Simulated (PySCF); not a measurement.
# C$_{6}$H$_{9}$NO (SMILES C#CCC(=O)NCC): what the fields show

```csv
atom,x (Å),y (Å),z (Å)
C,2.9885,0.6596,0.0855
C,2.3618,-0.2932,0.4515
C,1.5724,-1.4247,0.8792
C,0.0610,-1.1735,0.8232
O,-0.7070,-1.7105,1.5903
N,-0.3227,-0.3607,-0.1812
C,-1.6905,0.0651,-0.3703
C,-1.8536,1.5576,-0.1061
H,3.5581,1.4853,-0.2208
H,1.7862,-2.2849,0.2361
H,1.8305,-1.6999,1.9045
H,0.3913,0.1042,-0.7225
H,-2.2950,-0.5161,0.3293
H,-2.0027,-0.1731,-1.3931
H,-1.2381,2.1366,-0.7919
H,-1.5560,1.7927,0.9129
H,-2.8914,1.8477,-0.2433
```

Geometry: GFN2-xTB.

Level of theory: PBE0/def2-SVPD, SCF density, gas phase (PySCF 2.14.0).

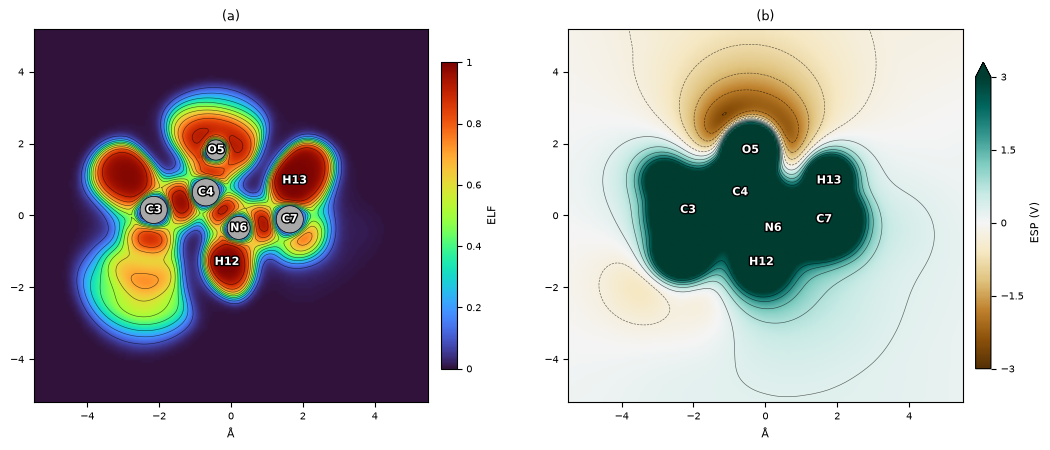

Figure 1. (a) electron localisation function; (b) electrostatic potential on the plane of atoms C3, C4 and N6. Grey discs cover the atomic cores in the ELF map.

Question: What do the fields say about this system?

Answer: The plane passes through C, O, N and H nuclei. C–O (1.21 Å): the ELF peaks at about 0.85 between the atoms (a multiple bond). C–N (1.35 Å): the ELF peaks at about 0.90 between the atoms: a covalent bond. N–H (1.01 Å): the ELF climbs to about 1 towards the hydrogen, as it does in any bond to H; an ordinary covalent bond to hydrogen. C–N (1.45 Å): the ELF peaks at about 0.95 between the atoms: a covalent bond. The ELF also peaks beside O5, away from the bonds: lone-pair regions. In this plane, outside the dense part of the molecule, the potential is most negative (−2.5 V) near O5.

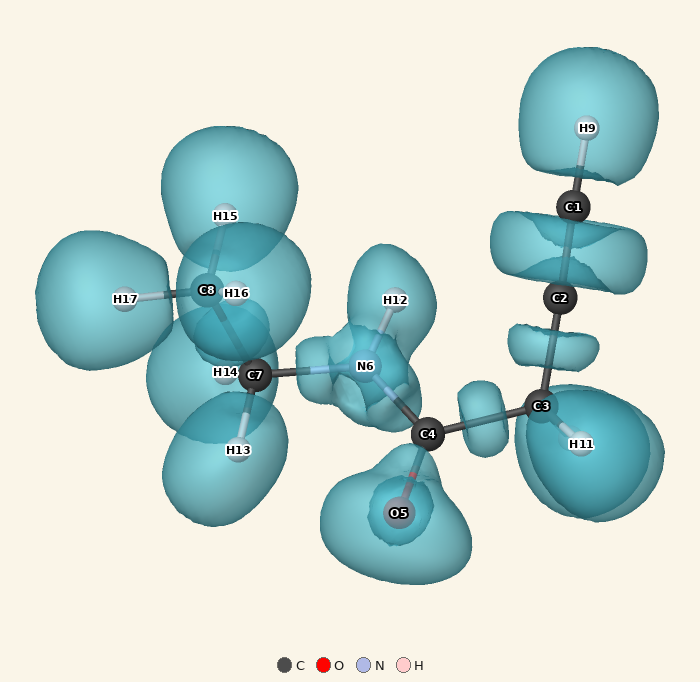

Figure 2. Isosurface of the ELF at 0.75 (cyan), seen across its widest extent. Core shells and regions of very low density are left out.

Question: Where are the electrons localised?

Answer: At this value the surface marks out four regions between bonded C–C atoms (shared pairs), eight regions around hydrogen nuclei, one region on O in which the atom's valence shell and bonds are merged and one joined region spread over several atoms (H, N), in which their bonds and any lone pairs are merged. Profiles from the grid: C–C (1.20 Å): the ELF peaks at about 0.80 between the atoms: a short, multiple covalent bond.

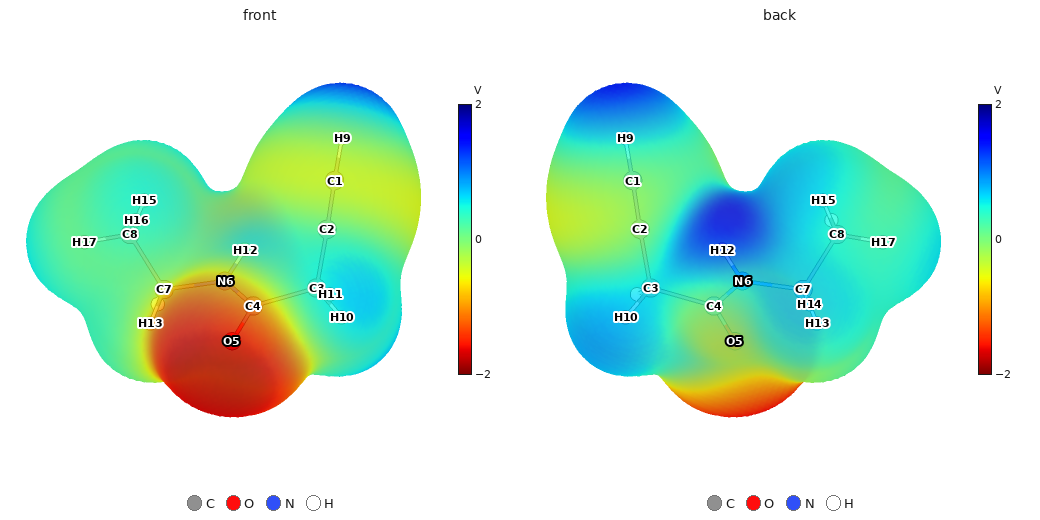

Figure 3. The electrostatic potential painted on the density surface at 0.001 e/bohr³, seen from the front and from behind; the colour scale runs from red (negative) to blue (positive).

Question: Where is the surface potential most negative and most positive?

Answer: The most negative region (about −1.8 V) lies over O5, the most positive (about +1.4 V) over H9 and H12. O5 is a likely acceptor of a hydrogen bond.

The TDDFT PBE0/def2-SVPD run behind this (17 atoms in its input) took 65 s on one thread of Arm Neoverse V1, with a peak memory of 0.96 GiB. The host was shared with other jobs, which can slow a run.
